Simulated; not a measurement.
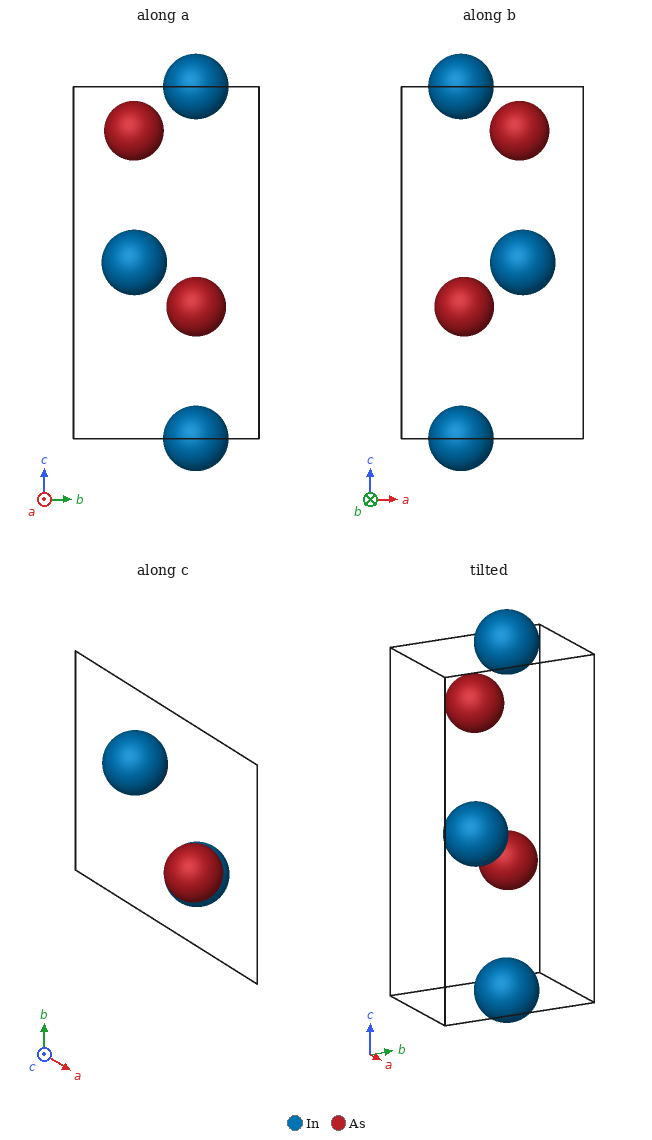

This spheres-only model is shown along the a axis, along the b axis, along the c axis and slightly off an axis. The parallelepiped is the unit cell.

Lattice parameters: a = 4.3134 Å, b = 4.4057 Å, c = 7.0792 Å, α = 90.000°, β = 90.000°, γ = 122.133°.

Write down what is shown as a CIF in P1 with every atom of the cell, with free fractional coordinates to two decimals.

```cif
data_structure
_symmetry_space_group_name_H-M 'P 1'
_symmetry_Int_Tables_number 1
_cell_length_a 4.3134
_cell_length_b 4.4057
_cell_length_c 7.0792
_cell_angle_alpha 90.000
_cell_angle_beta 90.000
_cell_angle_gamma 122.133
_cell_volume 113.92
loop_
_atom_site_label
_atom_site_type_symbol
_atom_site_fract_x
_atom_site_fract_y
_atom_site_fract_z
_atom_site_occupancy
In1 In 0.33 0.66 0.00 1
In2 In 0.67 0.33 0.50 1
As1 As 0.35 0.66 0.37 1
As2 As 0.65 0.33 0.87 1
```

Origin of the cell: a structure type filled with these elements by a generator (whether the compound takes this form wasn't checked). The cell was then strained or its atoms displaced on purpose. An electronic-structure calculation with the program was run on it.

Run time: the PBE single point behind this (4 atoms in its input) took 44 s of wall time on 4 threads of AMD EPYC (Zen 3), with a peak memory of 0.87 GiB. The command was `dft run input.yaml --threads 4 --pin off --max-ram 4608MiB --backend cpu --events-out ev --progress --plain --runs-dir out`. The host was shared with other jobs. The program was a development build.
